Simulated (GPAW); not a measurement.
## SnS2 (1T monolayer): G0W0 on several meshes in GPAW

Aim: the GW shift of SnS2 (1T monolayer) against the k mesh.

Program: GPAW 26.7.0. Level of theory: LDA and many-body steps on it, plane waves. Results are calculated unless marked as measured.

### Step 1. Set-up

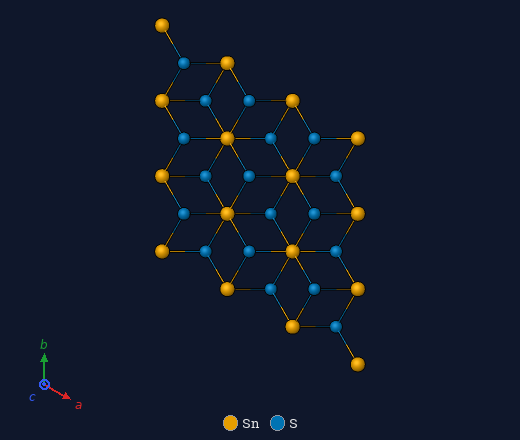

The starting structure, seen from above (tin orange, sulfur blue). 3×3×1 cells are drawn. Some periodic images of atoms are drawn too.

The cell holds 3 atoms: 1 Sn and 2 S. Cell: a = 3.613 Å, b = 3.613 Å, c = 13.900 Å, α = 90.0°, β = 90.0°, γ = 120.0°. Vacuum lies along c.

As a file:

```
Sn S
1.0
     3.61255    0.00000    0.00000
    -1.80628    3.12856    0.00000
     0.00000    0.00000   13.90000
Sn S
1 2
Direct
  0.00000 0.00000 0.50000
  0.33333 0.66667 0.60541
  0.66667 0.33333 0.39459
```

The structure was relaxed with LDA. The runs that relaxed it are not among those shown.

### Step 2. Empty states on the mesh, 9×9×1 mesh, 265 bands

This step: GPAW 26.7.0; DFT, LDA, plane waves, PAW.

The sums over transitions need many empty states on a uniform mesh; this step solves for them.

Contents of run.py:

```python
import json
import numpy as np
from gpaw.mpi import world
from gpaw import GPAW

calc = GPAW('gs.gpw').fixed_density(kpts={'size': (9, 9, 1), 'gamma': True},
    parallel={'domain': 1, 'band': 1},
    txt='nscf.txt')
calc.diagonalize_full_hamiltonian(nbands=265)
calc.write('full.gpw', mode='all')
res = {}
kpts = calc.get_ibz_k_points()
res['kpts'] = kpts
res['eigenvalues'] = [calc.get_eigenvalues(kpt=k) for k in range(len(kpts))]
res['n_electrons'] = calc.get_number_of_electrons()

if world.rank == 0:
    with open('result.json', 'w') as f:
        json.dump(res, f, default=lambda x: x.tolist())
```

Started as:

```
mpirun -n 8 gpaw python run.py
```

Numbers of over 12 decimals in the logs are rounded to 6 here.

Output:

```text
Diagonalizing LCAO Hamiltonian
Converting LCAO to pw mode
convergence criteria:
- Maximum integral of absolute [eigenst]ate change: 4e-08 eV^2 / valence electron
maximum number of iterations: 100

SCF iterations
|iter     |     time |      energy | eigst |  dens |
|iter:   1|  |             | +0.79 |       |
|iter:   2|  |             | -0.51 |       |
|iter:   3|  |             | -1.56 |       |
[...]
|iter:  10|  |             | -6.57 |       |
|iter:  11|  |             | -7.21 |       |
|iter:  12|  |             | -7.89c|       |
SCF steps: 12
  __  _  _
 | _ |_)|_||  |
 |__||  | ||/\| - 26.7.0

Input parameters:
  mode=PW(ecut=450.000000),
  convergence={'density': 1e-06, 'bands': -3},
  gpts=array([18, 18, 70]),
  kpts=MonkhorstPack(size=(9, 9, 1), gamma=True),
  maxiter=100,
  nbands=20,
  occupations=Occupations(name='fermi-dirac', width=0.001, fixmagmom=False),
  parallel={'domain': 1, 'band': 1},
  xc=XC(name='LDA')
Matrix size: 3421x3421
# Writing to full.gpw (mode='all')
  [... matrices ...]

timing:  # [seconds]
  Total: 92.545  # ━━━━━━━━━━━━━━━━━━━━━━━━━━━━━━━━━━━━━━━━━━━━━━━━━━━━━━━━━━
```

Run time: 98 s. Hardware: 8 MPI ranks of Arm Neoverse V2, shared host; peak memory 7.1 GiB.

Numbers from this step:

| Quantity | Value |
| --- | --- |
| gap | 1.542 eV |
| k of the valence top | 0.1111, 0, 0 |
| k of the conduction bottom | 0.4444, 0, 0 |
| least direct gap | 1.811 eV |
| k points computed | 12 |
| lowest point of the top converged band, above the valence top | 76.9312 eV |

On this mesh the gap is 1.542 eV.

### Step 3. 9×9×1

Now the one-shot GW correction: screening in the RPA, then the self-energy of the levels asked for.

This step: G0W0 on LDA, plane waves, PAW.

Contents of run.py:

```python
import json
import numpy as np
from gpaw.mpi import world
from gpaw.response.g0w0 import G0W0

gw = G0W0('full.gpw',
    filename='gw',
    kpts=[0, 1, 9],
    bands=(11, 15),
    ecut=48,
    nbands=118,
    truncation='2D',
    integrate_gamma='sphere',
    q0_correction=True,
    frequencies={'type': 'nonlinear', 'domega0': 0.15, 'omega2': 15.0},
    eta=0.1,
    nblocksmax=True)
gw.calculate()
res = {mode: {k: v for k, v in r.items() if k != 'sigma_eskwn'}
       for mode, r in gw.all_results.items()}

if world.rank == 0:
    with open('result.json', 'w') as f:
        json.dump(res, f, default=lambda x: x.tolist())
```

Started as:

```
mpirun -n 8 gpaw python run.py
```

Output:

```text
Using integrator: PointIntegrator
NonLinearFrequencyDescriptor(from 0.000 to 67.346 eV, 158 points)
Nonperiodic BCs:  [False False  True]
Using integrator: PointIntegrator
NonLinearFrequencyDescriptor(from 0.000 to 67.346 eV, 158 points)
Nonperiodic BCs:  [False False  True]
Applying analytical 2D correction to W:
    Evaluating Gamma point contribution to W on a 17x17x1 grid
  ___  _ _ _
 |   || | | |
 | | || | | |
 |__ ||_____|
 |___|

BZ k-points: Symmetries present (total): 12

  [... matrices ...]
81 k-points: 9 x 9 x 1 Monkhorst-Pack grid
12 k-points in the irreducible part of the Brillouin zone
       k-points in crystal coordinates                weights
   0:     0.00000000    0.00000000    0.00000000          1/81
   1:     0.11111111    0.00000000    0.00000000          6/81
   2:     0.22222222   -0.11111111    0.00000000          6/81
   3:     0.22222222    0.00000000    0.00000000          6/81
   4:     0.33333333   -0.11111111    0.00000000         12/81
   5:     0.33333333    0.00000000    0.00000000          6/81
   6:     0.33333333    0.33333333    0.00000000          2/81
   7:     0.44444444   -0.22222222    0.00000000          6/81
   8:     0.44444444   -0.11111111    0.00000000         12/81
   9:     0.44444444    0.00000000    0.00000000          6/81
          ...
  11:     0.44444444    0.44444444    0.00000000          6/81

Distributing spins, k-points and bands (1 x 3 x 4) over 1 process
Number of blocks: 8

Quasi particle states:
k-points (IBZ indices): [0, 1, 9]
Band range: (11, 15)
  [... matrices ...]
Computational parameters:
Plane wave cut-off: 48 eV
Number of bands: 118
Coulomb cutoff: 2D
Broadening: 0.1 eV

fxc modes: GW
Kernel: RPA
Using full-frequency real axis integration
Summing all q:

Calculating screened Coulomb potential
2D Coulomb truncation
NonLinearFrequencyDescriptor(from 0.000 to 67.346 eV, 158 points)
Removing empty qpoint cache files...

Calculating chi0 body with:
    Ground state adapter containing:
    Number of spins: 1
    Number of kpoints: 81
    Number of irreducible kpoints: 12
    Number of completely occupied states: 13
    Number of partially occupied states: 13
    Occupied states memory: 4.498901 M / cpu

    Linear response parametrization:
    q_c: [0.0, 0.0, 0.0]
    Number of frequency points: 158
    Planewave cutoff: 48.0
    Number of bands: 118
    Number of planewaves: 111
    Broadening (eta): 0.1
    comm.size: 8
    kncomm.size: 1
    blockcomm.size: 8

    Memory estimate of potentially large arrays:
        chi0_wGG: 3.713070 M / cpu
Integrating chi0 body.

Symmetries of q_c:
    Direct symmetries (Uq -> q): 12
    Indirect symmetries (TUq -> q): 0
In total 12 allowed symmetries.

  [... matrices ...]
12 groups of equivalent kpoints. 85.185185% reduction.

Integral kind: spectral function
Integrating chi0 head and wings.

Symmetries of q_c:
    Direct symmetries (Uq -> q): 12
    Indirect symmetries (TUq -> q): 0
In total 12 allowed symmetries.

  [... matrices ...]
12 groups of equivalent kpoints. 85.185185% reduction.

Integral kind: spectral function wings

Calculating chi0 body with:
    Ground state adapter containing:
    Number of spins: 1
    Number of kpoints: 81
    Number of irreducible kpoints: 12
    Number of completely occupied states: 13
    Number of partially occupied states: 13
[... the further q-points ...]

Results:
f:      Occupation numbers
eps:     KS-eigenvalues [eV]
vxc:     KS vxc [eV]
exx:     Exact exchange [eV]
sigma:   Self-energies [eV]
dsigma:  Self-energy derivatives
Z:       Renormalization factors
qp:      QP-energies [eV]

k-point 0 (0): (0.000, 0.000, 0.000)                GW
band       f     eps     vxc     exx   sigma  dsigma       Z      qp
                                                                   GW
  11   1.000  -2.130 -16.296 -18.396   1.793  -0.339   0.747  -2.360
  12   1.000  -2.130 -16.296 -18.396   1.793  -0.339   0.747  -2.360
  13   0.000   0.432 -15.553 -11.389  -2.345  -0.269   0.788   1.866
  14   0.000   1.672 -12.976  -8.246  -3.083  -0.260   0.794   2.979

k-point 1 (1): (0.111, 0.000, 0.000)                GW
band       f     eps     vxc     exx   sigma  dsigma       Z      qp
                                                                   GW
  11   1.000  -2.696 -15.614 -17.875   1.895  -0.352   0.740  -2.967
  12   1.000  -2.047 -16.245 -18.356   1.807  -0.340   0.746  -2.274
[...]
k-point 2 (9): (0.444, 0.000, 0.000)                GW
band       f     eps     vxc     exx   sigma  dsigma       Z      qp
                                                                   GW
[...]
12   1.000  -2.316 -15.967 -18.270   1.910  -0.348   0.742  -2.607
  13   0.000  -0.505 -14.571 -10.576  -2.211  -0.288   0.776   0.879
  14   0.000   2.611 -12.519  -7.669  -3.199  -0.278   0.782   3.903
```

Elapsed: 1.8 min, on 8 MPI ranks; peak memory 3.2 GiB; 13 min of CPU time.

Numbers from this step:

| Quantity | Value |
| --- | --- |
| G0W0 gap on the points computed | 3.153 eV |
| least direct G0W0 gap on the computed points | 3.486 eV |
| Z at the valence top | 0.7462 |
| Z at the conduction bottom | 0.7762 |
| starting gap on the mesh | 1.542 eV |
| k of the valence top | 0.1111, 0, 0 |
| k of the conduction bottom | 0.4444, 0, 0 |

The gap on the mesh goes from 1.54 eV to 3.15 eV, a correction of +1.61 eV.

### Step 4. Empty states on the mesh, 6×6×1 mesh, 128 bands

This step: DFT, LDA, plane waves, PAW.

Contents of run.py:

```python
import json
import numpy as np
from gpaw.mpi import world
from gpaw import GPAW

calc = GPAW('gs.gpw').fixed_density(kpts={'size': (6, 6, 1), 'gamma': True},
    nbands=149,
    convergence={'bands': 128},
    txt='nscf.txt')
calc.write('full.gpw', mode='all')
res = {}
kpts = calc.get_ibz_k_points()
res['kpts'] = kpts
res['eigenvalues'] = [calc.get_eigenvalues(kpt=k) for k in range(len(kpts))]
res['n_electrons'] = calc.get_number_of_electrons()

if world.rank == 0:
    with open('result.json', 'w') as f:
        json.dump(res, f, default=lambda x: x.tolist())
```

Started as:

```
mpirun -n 8 gpaw python run.py
```

Output:

```text
Diagonalizing LCAO Hamiltonian
Converting LCAO to pw mode
convergence criteria:
- Maximum integral of absolute [eigenst]ate change: 4e-08 eV^2 / valence electron
maximum number of iterations: 100

SCF iterations
|iter     |     time |      energy | eigst |  dens |
|iter:   1|  |             | +4.09 |       |
|iter:   2|  |             | +2.84 |       |
|iter:   3|  |             | +1.70 |       |
[...]
|iter:  14|  |             | -6.69 |       |
|iter:  15|  |             | -7.23 |       |
|iter:  16|  |             | -7.55c|       |
SCF steps: 16
  __  _  _
 | _ |_)|_||  |
 |__||  | ||/\| - 26.7.0

Input parameters:
  mode=PW(ecut=450.000000),
  convergence={'bands': 128},
  gpts=array([18, 18, 70]),
  kpts=MonkhorstPack(size=(6, 6, 1), gamma=True),
  maxiter=100,
  nbands=149,
  occupations=Occupations(name='fermi-dirac', width=0.001, fixmagmom=False),
  parallel={},
  xc=XC(name='LDA')
# Writing to full.gpw (mode='all')
  [... matrices ...]

timing:  # [seconds]
  Total: 0.092  # ━━━━━━━━━━━━━━━━━━━━━━━━━━━━━━━━━━━━━━━━━━━━━━━━━━━━━━━━━━━
```

Run time: 21 s. Hardware: 8 MPI ranks; peak memory 1.4 GiB; 2.5 min of CPU time.

This step gave:

```yaml
gap: 1.482 eV
k_of_the_valence_top: 0.1667, 0, 0
k_of_the_conduction_bottom: 0.5, 0.5, 0
least_direct_gap: 1.760 eV
k_points_computed: 7
lowest_point_of_the_top_converged_band_above_the_valence_top: 45.93 eV
```

On this mesh the gap is 1.482 eV.

### Step 5. 6×6×1

This step: G0W0 on LDA, plane waves, PAW.

Contents of run.py:

```python
import json
import numpy as np
from gpaw.mpi import world
from gpaw.response.g0w0 import G0W0

gw = G0W0('full.gpw',
    filename='gw',
    kpts=[0, 1, 6],
    bands=(11, 15),
    ecut=48,
    nbands=118,
    truncation='2D',
    integrate_gamma='sphere',
    q0_correction=True,
    frequencies={'type': 'nonlinear', 'domega0': 0.15, 'omega2': 15.0},
    eta=0.1,
    nblocksmax=True)
gw.calculate()
res = {mode: {k: v for k, v in r.items() if k != 'sigma_eskwn'}
       for mode, r in gw.all_results.items()}

if world.rank == 0:
    with open('result.json', 'w') as f:
        json.dump(res, f, default=lambda x: x.tolist())
```

Started as:

```
mpirun -n 8 gpaw python run.py
```

Output:

```text
Using integrator: PointIntegrator
NonLinearFrequencyDescriptor(from 0.000 to 67.346 eV, 158 points)
Nonperiodic BCs:  [False False  True]
Using integrator: PointIntegrator
NonLinearFrequencyDescriptor(from 0.000 to 67.346 eV, 158 points)
Nonperiodic BCs:  [False False  True]
Applying analytical 2D correction to W:
    Evaluating Gamma point contribution to W on a 25x25x1 grid
  ___  _ _ _
 |   || | | |
 | | || | | |
 |__ ||_____|
 |___|

BZ k-points: Symmetries present (total): 12

  [... matrices ...]
36 k-points: 6 x 6 x 1 Monkhorst-Pack grid + [1/12,1/12,0.000000]
7 k-points in the irreducible part of the Brillouin zone
       k-points in crystal coordinates                weights
   0:     0.00000000    0.00000000    0.00000000          1/36
   1:     0.16666667    0.00000000    0.00000000          6/36
   2:     0.33333333   -0.16666667    0.00000000          6/36
   3:     0.33333333    0.00000000    0.00000000          6/36
   4:     0.33333333    0.33333333    0.00000000          2/36
   5:     0.50000000    0.33333333    0.00000000         12/36
   6:     0.50000000    0.50000000    0.00000000          3/36

Distributing spins, k-points and bands (1 x 3 x 4) over 1 process
Number of blocks: 8

Quasi particle states:
k-points (IBZ indices): [0, 1, 6]
Band range: (11, 15)
  [... matrices ...]
Computational parameters:
Plane wave cut-off: 48 eV
Number of bands: 118
Coulomb cutoff: 2D
Broadening: 0.1 eV

fxc modes: GW
Kernel: RPA
Using full-frequency real axis integration
Summing all q:

Calculating screened Coulomb potential
2D Coulomb truncation
NonLinearFrequencyDescriptor(from 0.000 to 67.346 eV, 158 points)
Removing empty qpoint cache files...

Calculating chi0 body with:
    Ground state adapter containing:
    Number of spins: 1
    Number of kpoints: 36
[...]
comm.size: 8
    kncomm.size: 1
    blockcomm.size: 8

    Memory estimate of potentially large arrays:
        chi0_wGG: 3.713070 M / cpu
Integrating chi0 body.

Symmetries of q_c:
    Direct symmetries (Uq -> q): 12
    Indirect symmetries (TUq -> q): 0
In total 12 allowed symmetries.

  [... matrices ...]
7 groups of equivalent kpoints. 80.555556% reduction.

Integral kind: spectral function
Integrating chi0 head and wings.

Symmetries of q_c:
    Direct symmetries (Uq -> q): 12
    Indirect symmetries (TUq -> q): 0
In total 12 allowed symmetries.

  [... matrices ...]
7 groups of equivalent kpoints. 80.555556% reduction.

Integral kind: spectral function wings

Calculating chi0 body with:
    Ground state adapter containing:
    Number of spins: 1
    Number of kpoints: 36
    Number of irreducible kpoints: 7
    Number of completely occupied states: 13
    Number of partially occupied states: 13
[... the further q-points ...]

Results:
f:      Occupation numbers
eps:     KS-eigenvalues [eV]
vxc:     KS vxc [eV]
exx:     Exact exchange [eV]
sigma:   Self-energies [eV]
dsigma:  Self-energy derivatives
Z:       Renormalization factors
qp:      QP-energies [eV]

k-point 0 (0): (0.000, 0.000, 0.000)                GW
band       f     eps     vxc     exx   sigma  dsigma       Z      qp
                                                                   GW
  11   1.000  -2.130 -16.296 -18.431   1.805  -0.342   0.745  -2.377
  12   1.000  -2.130 -16.296 -18.431   1.805  -0.342   0.745  -2.377
  13   0.000   0.432 -15.553 -11.344  -2.368  -0.280   0.781   1.870
[...]
k-point 1 (1): (0.167, 0.000, 0.000)                GW
band       f     eps     vxc     exx   sigma  dsigma       Z      qp
                                                                   GW
[...]
k-point 2 (6): (0.500, 0.500, 0.000)                GW
band       f     eps     vxc     exx   sigma  dsigma       Z      qp
                                                                   GW
[...]
13   0.000  -0.569 -14.550 -10.569  -2.187  -0.290   0.775   0.823
  14   0.000   2.581 -12.483  -7.626  -3.192  -0.284   0.779   3.878
```

Elapsed: 33 s, on 8 MPI ranks; peak memory 2.5 GiB.

Numbers from this step:

```
G0W0 gap on the points computed              : 3.125 eV
least direct G0W0 gap on the computed points : 3.463 eV
Z at the valence top                         : 0.7486
Z at the conduction bottom                   : 0.7754
starting gap on the mesh                     : 1.482 eV
k of the valence top                         : 0.1667, 0, 0
k of the conduction bottom                   : 0.5, 0.5, 0
```

Against G0W0 in GPAW (9×9×1 mesh, 118 bands, screening to 48 eV, full frequency, Hilbert transform), the gap moves by −0.028 eV.

### Step 6. The runs together

Times are wall times on 8 MPI ranks of Arm Neoverse V2, shared host, good to a factor of about two.

```tsv
run	mesh	bands	screening cutoff (eV)	DFT gap (eV)	gap on the mesh (eV)	direct (eV)	time
9×9×1	9×9×1	118	48	1.542	3.153	3.486	1.8 min
6×6×1	6×6×1	118	48	1.482	3.125	3.463	33 s
```

### Step 7. What came out

* 9×9×1: 3.153 eV
* 6×6×1: 3.125 eV
* known limits: not at the basis limit; no spin-orbit coupling

What this shows: 6×6×1: −0.028 eV against 9×9×1, −0.060 eV of it in the start. Bands and cutoff are finite, so the gap is not at the basis limit. The miss can reach some tenths of an eV and take either sign; the mesh is an error of its own. These stock PAW sets were not made for GW. In the G0W0 runs levels were corrected at 3 k points alone, so a gap called «on the mesh» is the least over those, and an edge elsewhere would be missed. A denser mesh or path gives a starting gap of 1.47 eV: the GW mesh misses a band edge, so its gaps are not the fundamental one. The many-body steps are scalar-relativistic: spin-orbit coupling is not in them.

[Paths, hosts, dates, memory and timing lines, banners, echoed tables and standing remarks are left out of the program output.]

[Logs are printed without paths, hosts, clocks, repeated set-up lines and the standing remarks that a program may print on its own settings, such as how far it seeks lower states.]

[Runs of the session that timed out or met a known fault of the program may be left out.]

[Hosts, paths, dates, database ids (printed as entryN), source tags and the programs' standing remarks are cut or masked in the printed files.]
